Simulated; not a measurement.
```xyz
5
Lattice="3.8757 0.0000 0.0000 0.0000 3.8757 0.0000 0.0000 0.0000 4.8967" Properties=species:S:1:pos:R:3 pbc="T T T"
Al    1.9379    0.0000    0.0000
Al    0.0000    1.9379    0.0000
Al    1.9379    1.9379    2.4484
Ni    0.0000    0.0000    3.5700
Ni    0.0000    0.0000    1.3267
```

Space group P4/mmm; a structure generated by program, which may or may not match a known phase; computed without spin polarisation.

Method: DFT PBE, scalar-relativistic, plane waves, PAW.

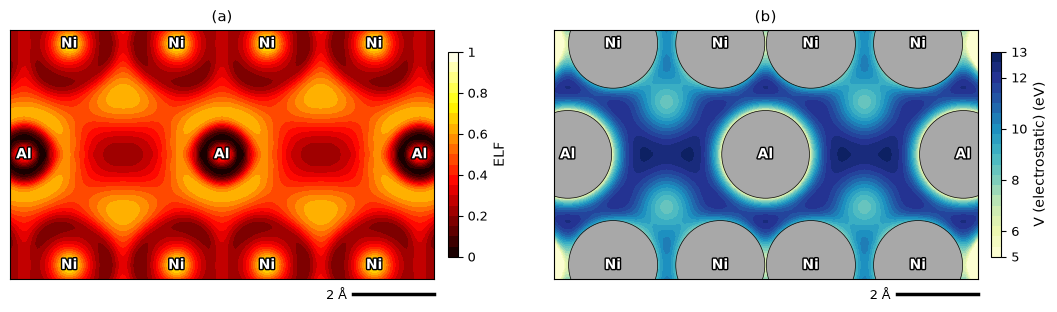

Al3Ni2. (a) electron localisation function; (b) electrostatic potential energy of an electron on the (11̄0) plane of the conventional cell. Grey discs cover the atomic cores in the potential map.

Core electrons are frozen (PAW), and the valence fields are smoothed inside the atomic spheres.

What does the map show?

The plane passes through Al and Ni nuclei. Ni–Ni (2.24 Å): the ELF is about 0.30 at the midpoint; no shared electron pair shows on this line. The features right at Ni lie inside the PAW spheres, where the map follows smoothed inner orbitals and isn't to be read closely. Outside the cores the potential energy rises away from the atoms and is highest about 1.9 Å from the nearest atoms; its zero is arbitrary.

What Bader charges does the calculation give?

Electrons move from Al towards Ni. Bader charges: Al +0.80 to +1.55 and Ni −1.94 e.

Run time: the PBE single point behind this (5 atoms in its input) took 1.9 min on one thread of Arm Neoverse V1, with a peak memory of 0.52 GiB. Launch command: `dft run input.yaml --threads 1 --pin off --max-ram 2560MiB --backend cpu --events-out ev --progress --plain --runs-dir out`. The host was shared, so the time is rough. The program was a development build.
